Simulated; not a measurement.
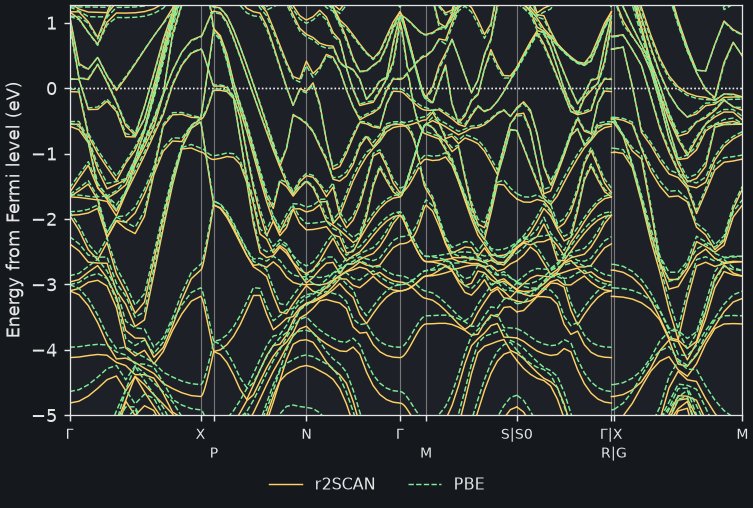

Band structures of Ir2Ru3, space group I4/mmm (No. 139), 5 atoms in the cell, by two methods on the same cell. Each is counted from its own Fermi level.

How do the methods compare?

Both give a metal. The 15 bands that come within 1 eV of the Fermi level differ by 0.06 eV on average and by 0.27 eV at most (between Γ and X).

Settings. r2SCAN: DFT r2SCAN, scalar-relativistic, plane waves, PAW, no spin polarisation, 20×20×20 k mesh, 500 eV cutoff, Gaussian smearing of 0.1 eV. PBE: DFT PBE, scalar-relativistic, plane waves, PAW, no spin polarisation, 20×20×20 k mesh, 420 eV cutoff, Gaussian smearing of 0.1 eV.

The structure is an invented one, so it need not be a known or stable phase. Spin-orbit coupling is left out, which matters for Ir.

Wall times with 5 atoms in the input: PBE single point, 3 min; r2SCAN single point, 5.1 min. They ran on one thread of Intel Xeon 6975P-C (Granite Rapids). This isn't a like-for-like benchmark. The hosts were shared, so the times are rough. The program was a development build.
